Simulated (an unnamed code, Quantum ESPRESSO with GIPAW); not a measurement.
# What ²⁹Si NMR sees of each atom in amorphous Si₁₃Ge₃O₃₂

Amorphous germanium-doped silica of composition Si₁₃Ge₃O₃₂, as a cell of 48 atoms that classical molecular dynamics quenched from the melt and PBE relaxed. Each point is one Si atom, with its shielding from a GIPAW calculation (PBE, Quantum ESPRESSO), turned into a shift against tetramethylsilane by a line through measured crystals, and the mean angle at its bridging oxygens. All of them sit in tetrahedra with four bridging oxygens.

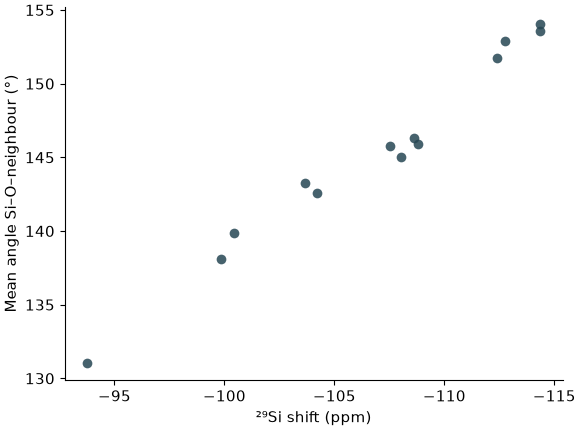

The shift falls as the angle opens, by 0.92 ppm a degree (correlation −0.99). The cell is small and was quenched fast, so the spread of its values is only roughly that of a real glass.

Wall times in the study that this comes from, which may hold more runs than are used here (PBE, Si13Ge3O32, 48 atoms), on shared hosts:

| program | run | k-mesh | cutoff | hardware | wall time |
| --- | --- | --- | --- | --- | --- |
| unnamed code | cell relaxation | 2×2×2 | 420 eV | 6 threads of Intel Xeon at 2.30GHz | 1.7 min |
| unnamed code | SCF and fields at the nuclei | 2×2×2 | 420 eV | 6 threads of Intel Xeon at 2.30GHz | 23 s |

Each time is that of one step. Some steps read the files of earlier runs, which need not all be listed here.

[This study's Quantum ESPRESSO runs used a patched development version (8.0dev).]
